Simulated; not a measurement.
## AcP: geometry relaxation (part 2 of 2)

AcP (slab, 8 atoms in the cell); DFT PBE, scalar-relativistic, plane waves, PAW, no spin polarisation; cutoff 600 eV, 8×8×1 k-mesh, Gaussian smearing of 0.05 eV. It belongs to a series of runs on one base structure; here: (1 0 0) slab, atoms relaxed.

Geometry of the input (Å; fractional positions):
```
4.4516  0.0000  0.0000
0.0000  4.4516  0.0000
0.0000  0.0000  24.4432
Ac 0.0000  0.0000  0.3068
P  0.5000  0.5000  0.3068
Ac 0.5000  0.5000  0.4356
P  0.0000  0.0000  0.4356
Ac 0.0000  0.0000  0.5644
P  0.5000  0.5000  0.5644
Ac 0.5000  0.5000  0.6932
P  0.0000  0.0000  0.6932
```

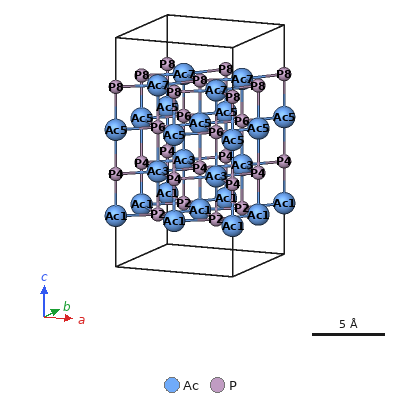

Figure 1. The geometry at step 2 of the log (ball-and-stick view of the 2 × 2 repeat of the cell, with the vacuum cut short, seen slightly off an axis; atoms are numbered from 1 in the order of the input).

Log, continued:
```
SCF iter   1: F=—  HF=-67171.628566 eV  |F-HF|=—  |Δ(HF+E_count)|=         —  Δρ=2.90e-3  dr2=4.49e-2  ethr=7.46e-4  p=-0.000 e·Å  D=-1.25e-8 V/Å  ΔV_dip=0.00 eV  dr2_dipole=2.49e-11  V_vac-E_F(+/−)=3.74/3.74 eV  ⟨swp⟩=6.9  Hψ=3012  notcnv=0  defer=65
efield: sawtooth ramp at fractional position 0.9800 (handed on by an earlier solve), width 0.0400; the density the first Hamiltonian is built on has a dipole p = -0.000 e·Å; the dipole correction subtracts the counter field D = -1.25e-8 V/Å, which shifts the + side's vacuum level by +0.00 eV against the − side's; the planar-averaged density in the ramp window peaks in size at 1.2e-6 e/Å³
preconditioner: auto → LDOS  [metal: Δε(μ)=0.039 eV  Ē_g=10.705 eV  σ=0.050 eV  W_gap=0.40  n_scr=88 (ndim 8)  ℏωp=12.6 eV  f_vac=0.452  D(μ)=0.90/eV (n_scr^D=4)  β→1.0]
SCF iter   2: F=—  HF=-67171.650405 eV  |F-HF|=—  |Δ(HF+E_count)|=   2.18e-2  Δρ=2.06e-3  dr2=1.09e-1  ethr=4.31e-5  p=-0.000 e·Å  D=-5.02e-7 V/Å  ΔV_dip=0.00 eV  dr2_dipole=3.98e-10  V_vac-E_F(+/−)=3.64/3.64 eV  ⟨swp⟩=3.6  Hψ=2471  notcnv=0  defer=70
SCF iter   3: F=—  HF=-67171.629980 eV  |F-HF|=—  |Δ(HF+E_count)|=   2.04e-2  Δρ=7.07e-4  dr2=1.32e-2  ethr=4.31e-5  p=-0.000 e·Å  D=-6.50e-7 V/Å  ΔV_dip=0.00 eV  dr2_dipole=6.96e-11  V_vac-E_F(+/−)=3.48/3.48 eV  ⟨swp⟩=3.7  Hψ=1874  notcnv=0  defer=70
SCF iter   4: F=—  HF=-67171.627270 eV  |F-HF|=—  |Δ(HF+E_count)|=   2.71e-3  Δρ=1.32e-4  dr2=3.78e-4  ethr=1.26e-5  p=-0.000 e·Å  D=-5.94e-7 V/Å  ΔV_dip=0.00 eV  dr2_dipole=6.39e-12  V_vac-E_F(+/−)=3.53/3.53 eV  ⟨swp⟩=2.1  Hψ=1266  notcnv=0  defer=70
SCF iter   5: F=—  HF=-67171.627192 eV  |F-HF|=—  |Δ(HF+E_count)|=   7.80e-5  Δρ=3.63e-5  dr2=3.34e-5  ethr=3.64e-7  p=0.000 e·Å  D=6.26e-7 V/Å  ΔV_dip=-0.00 eV  dr2_dipole=6.75e-12  V_vac-E_F(+/−)=3.54/3.54 eV  ⟨swp⟩=2.5  Hψ=1312  notcnv=0  defer=70
SCF iter   6: F=—  HF=-67171.627061 eV  |F-HF|=—  |Δ(HF+E_count)|=   1.31e-4  Δρ=1.24e-5  dr2=4.13e-6  ethr=3.21e-8  p=-0.000 e·Å  D=-5.96e-7 V/Å  ΔV_dip=0.00 eV  dr2_dipole=2.20e-11  V_vac-E_F(+/−)=3.54/3.54 eV  ⟨swp⟩=2.3  Hψ=1478  notcnv=0  defer=70
iter 7 did not close the SCF: its close was put off until two iterations running show no level that it waits for move by more than its bar (scf_convergence_deferred on its scf_iter line)
SCF iter   7: F=-67171.627061 eV  HF=-67171.627061 eV  |F-HF|=2.95e-8  |Δ(HF+E_count)|=   2.33e-7  Δρ=3.82e-6  dr2=8.99e-8  ethr=9.62e-11  p=-0.000 e·Å  D=-2.52e-7 V/Å  ΔV_dip=0.00 eV  dr2_dipole=2.52e-12  V_vac-E_F(+/−)=3.54/3.54 eV  ⟨swp⟩=23.8  Hψ=9486  notcnv=0
iter 8 did not close the SCF: its close was put off until two iterations running show no level that it waits for move by more than its bar (scf_convergence_deferred on its scf_iter line)
SCF iter   8: F=-67171.627061 eV  HF=-67171.627061 eV  |F-HF|=4.51e-10  |Δ(HF+E_count)|=   7.33e-8  Δρ=1.10e-6  dr2=6.87e-9  ethr=8.64e-11  p=-0.000 e·Å  D=-1.00e-7 V/Å  ΔV_dip=0.00 eV  dr2_dipole=2.82e-15  V_vac-E_F(+/−)=3.54/3.54 eV  ⟨swp⟩=9.1  Hψ=6602  notcnv=0
SCF iter   9: F=-67171.627061 eV  HF=-67171.627061 eV  |F-HF|=3.35e-10  |Δ(HF+E_count)|=   3.35e-9  Δρ=2.61e-7  dr2=2.70e-10  ethr=6.61e-12  p=-0.000 e·Å  D=-1.53e-7 V/Å  ΔV_dip=0.00 eV  dr2_dipole=9.32e-14  V_vac-E_F(+/−)=3.54/3.54 eV  ⟨swp⟩=8.1  Hψ=6116  notcnv=0
SCF 3 converged in 9 iterations: F = -67171.627061 eV  dr2 = 2.70e-10
relax step   3: F+E_penalty+E_count = -67171.62706105 eV  Δ(F+E_penalty+E_count) = -4.163e-2 eV  max|allowed force component| = 4.861e-2 eV/Å  Δτ_max = 0.0887 Å  (9 SCF iters, accepted)
SCF iter   1: F=—  HF=-67171.628929 eV  |F-HF|=—  |Δ(HF+E_count)|=         —  Δρ=3.74e-4  dr2=4.96e-3  ethr=8.36e-6  p=-0.000 e·Å  D=-1.53e-7 V/Å  ΔV_dip=0.00 eV  dr2_dipole=2.35e-11  V_vac-E_F(+/−)=3.55/3.55 eV  ⟨swp⟩=2.9  Hψ=1666  notcnv=0  defer=69
efield: sawtooth ramp at fractional position 0.9800 (handed on by an earlier solve), width 0.0400; the density the first Hamiltonian is built on has a dipole p = -0.000 e·Å; the dipole correction subtracts the counter field D = -1.53e-7 V/Å, which shifts the + side's vacuum level by +0.00 eV against the − side's; the planar-averaged density in the ramp window peaks in size at 1.3e-6 e/Å³
preconditioner: auto → LDOS  [insulator: Δε(μ)=0.053 eV  Ē_g=10.706 eV  σ=0.050 eV  W_gap=0.53  n_scr=88 (ndim 8)  ℏωp=12.6 eV  f_vac=0.456  D(μ)=0.76/eV (n_scr^D=4)  ε∞_Penn≈2.4  β→1.0]
SCF iter   2: F=—  HF=-67171.631063 eV  |F-HF|=—  |Δ(HF+E_count)|=   2.13e-3  Δρ=6.49e-4  dr2=1.59e-2  ethr=4.77e-6  p=-0.000 e·Å  D=-1.88e-6 V/Å  ΔV_dip=0.00 eV  dr2_dipole=8.28e-11  V_vac-E_F(+/−)=3.44/3.44 eV  ⟨swp⟩=3.1  Hψ=1854  notcnv=0  defer=69  recentre
SCF iter   3: F=—  HF=-67171.628070 eV  |F-HF|=—  |Δ(HF+E_count)|=   2.99e-3  Δρ=9.11e-5  dr2=1.90e-4  ethr=4.77e-6  p=-0.000 e·Å  D=-1.94e-7 V/Å  ΔV_dip=0.00 eV  dr2_dipole=7.50e-13  V_vac-E_F(+/−)=3.52/3.52 eV  ⟨swp⟩=2.8  Hψ=1877  notcnv=0  defer=69
SCF iter   4: F=—  HF=-67171.628045 eV  |F-HF|=—  |Δ(HF+E_count)|=   2.56e-5  Δρ=2.21e-5  dr2=4.67e-6  ethr=1.82e-7  p=-0.000 e·Å  D=-7.31e-7 V/Å  ΔV_dip=0.00 eV  dr2_dipole=1.59e-11  V_vac-E_F(+/−)=3.51/3.51 eV  ⟨swp⟩=2.0  Hψ=1273  notcnv=0  defer=69
SCF iter   5: F=—  HF=-67171.627902 eV  |F-HF|=—  |Δ(HF+E_count)|=   1.43e-4  Δρ=7.69e-6  dr2=1.28e-6  ethr=4.49e-9  p=-0.000 e·Å  D=-4.13e-7 V/Å  ΔV_dip=0.00 eV  dr2_dipole=1.15e-13  V_vac-E_F(+/−)=3.51/3.51 eV  ⟨swp⟩=3.5  Hψ=1753  notcnv=0  defer=69
iter 6 did not close the SCF: its close was put off until two iterations running show no level that it waits for move by more than its bar (scf_convergence_deferred on its scf_iter line)
SCF iter   6: F=-67171.627902 eV  HF=-67171.627902 eV  |F-HF|=1.90e-8  |Δ(HF+E_count)|=   6.12e-8  Δρ=2.57e-6  dr2=2.63e-8  ethr=9.62e-11  p=-0.000 e·Å  D=-3.99e-7 V/Å  ΔV_dip=0.00 eV  dr2_dipole=4.77e-15  V_vac-E_F(+/−)=3.51/3.51 eV  ⟨swp⟩=21.1  Hψ=8768  notcnv=0
iter 7 did not close the SCF: its close was put off until two iterations running show no level that it waits for move by more than its bar (scf_convergence_deferred on its scf_iter line)
SCF iter   7: F=-67171.627902 eV  HF=-67171.627902 eV  |F-HF|=3.20e-10  |Δ(HF+E_count)|=   2.57e-8  Δρ=6.05e-7  dr2=1.93e-9  ethr=2.53e-11  p=-0.000 e·Å  D=-4.27e-7 V/Å  ΔV_dip=0.00 eV  dr2_dipole=1.06e-15  V_vac-E_F(+/−)=3.51/3.51 eV  ⟨swp⟩=8.3  Hψ=6488  notcnv=0
SCF iter   8: F=-67171.627902 eV  HF=-67171.627902 eV  |F-HF|=1.02e-10  |Δ(HF+E_count)|=   1.08e-9  Δρ=1.86e-7  dr2=9.16e-11  ethr=1.86e-12  p=-0.000 e·Å  D=-4.29e-7 V/Å  ΔV_dip=0.00 eV  dr2_dipole=2.31e-16  V_vac-E_F(+/−)=3.51/3.51 eV  ⟨swp⟩=7.3  Hψ=5750  notcnv=0
SCF 4 converged in 8 iterations: F = -67171.627902 eV  dr2 = 9.16e-11
relax step   4: F+E_penalty+E_count = -67171.62790186 eV  Δ(F+E_penalty+E_count) = -8.408e-4 eV  max|allowed force component| = 1.722e-2 eV/Å  Δτ_max = 0.0141 Å  (8 SCF iters, accepted)
WARN: The output density's exchange-correlation potential varies sharply where the density is thin. Do not read a vacuum level from v_tot or v_xc, or from such a field of the output density. On a cell that repeats whose density bears no net charge and no dipole along the vacuum's axis use v_es (v_loc + v_h of the components); under efield.dipole_correction with no amplitude use v_es + v_field, which holds any external_charges[].barrier, or the levels of the report's work_function block, which leave it out; under a non-zero efield.amplitude the vacuum is tilted and has no level; on a cell that repeats and bears such a dipole with no correction it is tilted too, and efield.dipole_correction with no amplitude gives each side of its ramp a level where efield: is served; in a cell that repeats whose density bears a net charge (total_charge, or a fill off its count) it is curved and has none; of a slab under crystal.periodic whose density bears no net charge use v_es, which has a level on each side, short of where the two are joined; of another it falls or rises all the way out and has none; of a slab beside external_charges read slab_vacuum_level instead, which it has where they leave it neutral. The grid or the basis barely resolves most such structure, and the values can differ between equally converged runs; as a rule a tighter scf.convergence.dr2_threshold does not remove it. Where the density itself ripples (under the LDA too) a higher basis.ecutwfc lessens it. The files hold the spikes' plane waves up to the density's cutoff. Files: v_tot_of_output_density and the like, and their columns of v_z.tsv (output.write_potential); v_xc_of_output_density and the like, and their columns of v_comp_z.tsv (output.write_potential_components). Measured: with its Gaussian average of σ = 0.25 Å subtracted twice, the exchange-correlation potential is over 0.1 eV at 3928 of the grid points where the equally averaged density (valence and model cores) is under 1e-3 e/Å³, and 0.811 eV at the most among them, at an averaged density of 7.6e-8 e/Å³. The input density's (outcome.potential() and, of a run that writes arrays, v_tot and v_xc) is over 0.1 eV, so measured, at 502 points of its own thin density, 0.394 eV at the most. See output.write_potential in the manual, Limitations
SCF converged after 8 iterations
Free energy (F): -67171.627902 eV
Harris-Foulkes:  -67171.627902 eV  (|F-HF|=1.02e-10)
Internal energy: -67171.627036 eV  (E = F + TS)
E sigma→0 (E₀):  -67171.627469 eV
Entropy (-TS):   -0.000865 eV (-0.108 meV/atom)
Fermi energy:    3.666998 eV
Dipole field:    D = -0.000000 V/Å  (p = -0.000001 e·Å, saw-weighted, corrected)
Work function:   Φ+ = 3.5126 eV   Φ− = 3.5126 eV
Levels:          The Fermi level and band energies are counted from a zero that moves with the ramp; work functions are not
--- Per-component energies (eV) ---
  E_band       = -3290.903462
  E_kinetic    = 1860.512061
  E_local      = -65641.814733  (includes V_loc(G=0)·N_el)
  E_nonlocal   = 2658.643368
  E_hartree    = 30370.804687
  E_xc         = -2717.407347
  E_vxc        = -1132.258207  (∫ρ·V_xc dr)
  E_paw        = -48880.947943  (= ΣΔE_a)
  E_vpaw       = -1777.598803  (= ΣTr[D̂ρ^β])
  E_aug_tail   = 0.002613  (compensation charges beyond the density's cutoff)
  E_efield     = 0.000000  (sawtooth field / dipole correction)
  E_vefield    = -0.000000  (∫n·V_field dr)
  E_ewald      = 15178.580258
  E_smearing   = -0.000865  (= −TS)
  E_closure    = -0.000000  (closes the sum)
  Σ components = -67171.627902   (vs F -67171.627902, Δ=0.00e0)
--- Forces (eV/Å), atoms counted from 1 ---
  atom   1  Ac     0.00000000     0.00000000     0.01188202
  atom   2  P     -0.00000000     0.00000000    -0.01722375
  atom   3  Ac     0.00000000     0.00000000     0.01068326
  atom   4  P     -0.00000000     0.00000000    -0.01440601
  atom   5  Ac     0.00000000     0.00000000    -0.01068039
  atom   6  P      0.00000000     0.00000000     0.01440228
  atom   7  Ac    -0.00000000     0.00000000    -0.01186922
  atom   8  P     -0.00000000     0.00000000     0.01721181
  max |Σ_I F_I| component: 7.87e-10 eV/Å
--- Band table (eV; the first three rows and the last of 15) ---
  k-point 0: bands = ["-70.3676", "-70.3676", "-70.3673", "-70.3673", "-70.3673", "-70.3673", "-70.3312", "-70.3312", "-70.3164", "-70.3164", "-69.9105", "-69.9105", "-69.9052", "-69.9052", "-69.9051", "-69.9051", "-69.8981", "-69.8981", "-69.8902", "-69.8902", "-31.1201", "-31.1201", "-30.7236", "-30.7076", "-11.0969", "-11.0965", "-10.7253", "-10.7253", "-10.7208", "-10.7208", "-10.7164", "-10.4617", "-10.4617", "-10.4429", "-10.3568", "-10.3568", "-5.4406", "-5.1173", "-4.9527", "-4.8397", "1.8652", "2.0227", "2.9194", "2.9652", "3.2831", "3.2831", "3.2890", "3.2890", "3.5742", "3.5742", "3.6274", "3.6274", "3.6885", "4.0497", "4.6706", "5.2775", "5.4505", "5.8712", "5.8712", "5.9432", "6.5229", "6.6059", "6.8228"]
  k-point 1: bands = ["-70.3676", "-70.3676", "-70.3673", "-70.3673", "-70.3673", "-70.3673", "-70.3312", "-70.3312", "-70.3164", "-70.3164", "-69.9105", "-69.9105", "-69.9052", "-69.9052", "-69.9051", "-69.9051", "-69.8981", "-69.8981", "-69.8902", "-69.8902", "-31.1189", "-31.1189", "-30.7219", "-30.7070", "-11.1019", "-11.0902", "-10.8420", "-10.7998", "-10.7159", "-10.7122", "-10.6698", "-10.5491", "-10.4522", "-10.4079", "-10.4032", "-10.3545", "-5.2943", "-4.9987", "-4.8253", "-4.7200", "1.7564", "1.9083", "2.6773", "2.7583", "2.9033", "2.9231", "3.0126", "3.0300", "3.0746", "3.1424", "3.2981", "3.3224", "4.2146", "4.5049", "5.0279", "5.5375", "5.6028", "5.6817", "5.9331", "6.1307", "6.6657", "6.8285", "7.1533"]
  k-point 2: bands = ["-70.3676", "-70.3676", "-70.3673", "-70.3673", "-70.3673", "-70.3673", "-70.3312", "-70.3312", "-70.3164", "-70.3164", "-69.9105", "-69.9105", "-69.9052", "-69.9052", "-69.9051", "-69.9051", "-69.8981", "-69.8981", "-69.8902", "-69.8902", "-31.1161", "-31.1161", "-30.7173", "-30.7059", "-11.1247", "-11.0862", "-11.0047", "-10.9606", "-10.7133", "-10.6929", "-10.6911", "-10.6674", "-10.4713", "-10.4273", "-10.3962", "-10.3509", "-4.9349", "-4.7126", "-4.5068", "-4.4241", "1.3459", "1.4445", "1.9370", "1.9992", "2.4173", "2.4327", "2.5044", "2.5299", "2.7838", "2.7851", "2.8285", "2.9341", "5.0778", "5.3238", "5.5177", "5.8254", "5.8978", "6.1630", "6.2010", "6.4122", "6.7469", "7.0271", "7.5569"]
  k-point 14: bands = ["-70.3675", "-70.3675", "-70.3673", "-70.3673", "-70.3673", "-70.3673", "-70.3312", "-70.3311", "-70.3165", "-70.3165", "-69.9104", "-69.9104", "-69.9052", "-69.9052", "-69.9051", "-69.9051", "-69.8981", "-69.8981", "-69.8902", "-69.8902", "-31.1046", "-31.1046", "-30.6998", "-30.6998", "-11.0095", "-11.0095", "-10.9951", "-10.9951", "-10.9945", "-10.9945", "-10.7441", "-10.7441", "-10.5929", "-10.5929", "-10.5609", "-10.5609", "-5.0571", "-5.0571", "-4.6850", "-4.6850", "2.2115", "2.2115", "2.7755", "2.7755", "2.7854", "2.7854", "3.0273", "3.0273", "3.3122", "3.3122", "3.3675", "3.3675", "4.1851", "4.1851", "5.2643", "5.2643", "6.5839", "6.5839", "7.3353", "7.3353", "7.9425", "7.9425", "8.0251"]
--- Relaxed structure (4 steps of the walk, 3 accepted, 0 SCFs on fresh bases) ---
  F+E_penalty+E_count = -67171.62790186 eV   max|allowed force component| = 1.722e-2 eV/Å
  atoms:
    - { symbol: Ac, position: [-1.6767924465961311e-37, 0.0, 0.3104245559599723] }
    - { symbol: P, position: [0.5, 0.5, 0.3098074735523425] }
    - { symbol: Ac, position: [0.5, 0.5, 0.4355753229637894] }
    - { symbol: P, position: [-1.9804635196017298e-38, 0.0, 0.4350334855201277] }
    - { symbol: Ac, position: [1.98046351960173e-39, 0.0, 0.5644246668065158] }
    - { symbol: P, position: [0.5, 0.5, 0.5649665129838286] }
    - { symbol: Ac, position: [0.5, 0.5, 0.6895753793207926] }
    - { symbol: P, position: [-1.4523399143746017e-38, 0.0, 0.6901926028926312] }
```

Trajectory as extended XYZ (Å, eV, eV/Å), 4 frames, from step=1 to step=4:
```
8
Lattice="4.4516 0.0000 0.0000 0.0000 4.4516 0.0000 0.0000 0.0000 24.4432" Properties=species:S:1:pos:R:3:forces:R:3 step=1 energy=-67171.58543
Ac    0.0000    0.0000    7.5000    0.0000   0.0000   0.3535
P     2.2258    2.2258    7.5000    0.0000   0.0000   0.0773
Ac    2.2258    2.2258   10.6477    0.0000   0.0000  -0.1573
P     0.0000    0.0000   10.6477    0.0000   0.0000  -0.2335
Ac    0.0000    0.0000   13.7955    0.0000   0.0000   0.1573
P     2.2258    2.2258   13.7955    0.0000   0.0000   0.2336
Ac    2.2258    2.2258   16.9432    0.0000   0.0000  -0.3535
P     0.0000    0.0000   16.9432    0.0000   0.0000  -0.0774
8
Lattice="4.4516 0.0000 0.0000 0.0000 4.4516 0.0000 0.0000 0.0000 24.4432" Properties=species:S:1:pos:R:3:forces:R:3 step=2 energy=-67171.56553 accepted=F
Ac    0.0000    0.0000    7.6947    0.0000   0.0000  -0.5850
P     2.2258    2.2258    7.5743    0.0000   0.0000   0.1441
Ac    2.2258    2.2258   10.6288    0.0000   0.0000   0.2399
P     0.0000    0.0000   10.6679    0.0000   0.0000   0.0774
Ac    0.0000    0.0000   13.8144    0.0000   0.0000  -0.2398
P     2.2258    2.2258   13.7754    0.0000   0.0000  -0.0776
Ac    2.2258    2.2258   16.7486    0.0000   0.0000   0.5850
P     0.0000    0.0000   16.8689    0.0000   0.0000  -0.1440
8
Lattice="4.4516 0.0000 0.0000 0.0000 4.4516 0.0000 0.0000 0.0000 24.4432" Properties=species:S:1:pos:R:3:forces:R:3 step=3 energy=-67171.62706
Ac    0.0000    0.0000    7.5887    0.0000   0.0000  -0.0084
P     2.2258    2.2258    7.5586    0.0000   0.0000   0.0486
Ac    2.2258    2.2258   10.6496    0.0000   0.0000  -0.0359
P     0.0000    0.0000   10.6399    0.0000   0.0000  -0.0377
Ac    0.0000    0.0000   13.7936    0.0000   0.0000   0.0359
P     2.2258    2.2258   13.8034    0.0000   0.0000   0.0376
Ac    2.2258    2.2258   16.8545    0.0000   0.0000   0.0084
P     0.0000    0.0000   16.8846    0.0000   0.0000  -0.0486
8
Lattice="4.4516 0.0000 0.0000 0.0000 4.4516 0.0000 0.0000 0.0000 24.4432" Properties=species:S:1:pos:R:3:forces:R:3 step=4 energy=-67171.62790
Ac    0.0000    0.0000    7.5878    0.0000   0.0000   0.0119
P     2.2258    2.2258    7.5727    0.0000   0.0000  -0.0172
Ac    2.2258    2.2258   10.6469    0.0000   0.0000   0.0107
P     0.0000    0.0000   10.6336    0.0000   0.0000  -0.0144
Ac    0.0000    0.0000   13.7964    0.0000   0.0000  -0.0107
P     2.2258    2.2258   13.8096    0.0000   0.0000   0.0144
Ac    2.2258    2.2258   16.8555    0.0000   0.0000  -0.0119
P     0.0000    0.0000   16.8705    0.0000   0.0000   0.0172
```

Key numbers:

| quantity | value |
| --- | --- |
| outcome | converged |
| electrons treated | 104 |
| free energy | −67171.6279 eV |
| vacuum level above the Fermi level, top face | 3.51 eV |
| vacuum level above the Fermi level, bottom face | 3.51 eV |
| Fermi energy | 3.667 eV |
| gap on the k-point mesh | 0.06 eV |
| final volume | 484.38 Å³ |
| vacuum level above the Fermi level (upper face) | 3.51 eV |
| largest force (length of the vector) at the end | 0.017 eV/Å |
| hardware | 2 threads of Intel Xeon @ 2.90GHz (Ice Lake), 16 GiB of memory available, shared host |
| wall time | 3.3 min (CPU time 6.5 min) |
| peak memory | 1.9 GiB |

Remarks:

The program warns: the exchange-correlation potential is rough where the density is thin. Spin–orbit coupling is left out, which matters for Ac.
